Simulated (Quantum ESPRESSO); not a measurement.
# Bands of Zr₂CO₂ MXene, 1 layer along high-symmetry lines

Zr₂CO₂ MXene, 1 layer, a = 3.307 Å in the plane. The bands below were calculated in Quantum ESPRESSO with the PBE functional. Dots are the computed points. Zero is the top of the valence band.

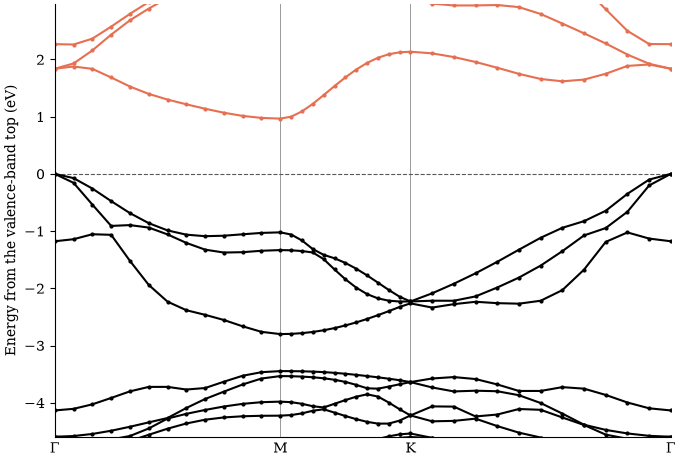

On the lines shown, the highest filled state is at Γ, the lowest empty one at M. The gap between them is 0.97 eV and indirect; the smallest vertical gap is 1.84 eV, at Γ. The uppermost set of filled bands, three in number, spans 2.8 eV on these lines. PBE as a rule gives too small a gap, so the measured one is probably larger.

| point | highest filled (eV) | lowest empty (eV) | difference (eV) |
| --- | --- | --- | --- |
| Γ | 0.00 | 1.84 | 1.84 |
| M | −1.02 | 0.97 | 1.99 |
| K | −2.23 | 2.13 | 4.36 |

Wall times in the study that this comes from, which may hold more runs than are used here (Quantum ESPRESSO's pw.x, PBE, Zr2CO2, 5 atoms, cutoff 40 Ry), all on 4 MPI ranks of AMD EPYC 7R13 (Zen 3), shared host:

| run | k-mesh | wall time |
| --- | --- | --- |
| SCF | 12×12×1 | 15 s |
| bands at fixed density | – | 12 s |

Each time is that of one step. Some steps read the files of earlier runs, which need not all be listed here.

[This study's Quantum ESPRESSO runs used version 7.5.]
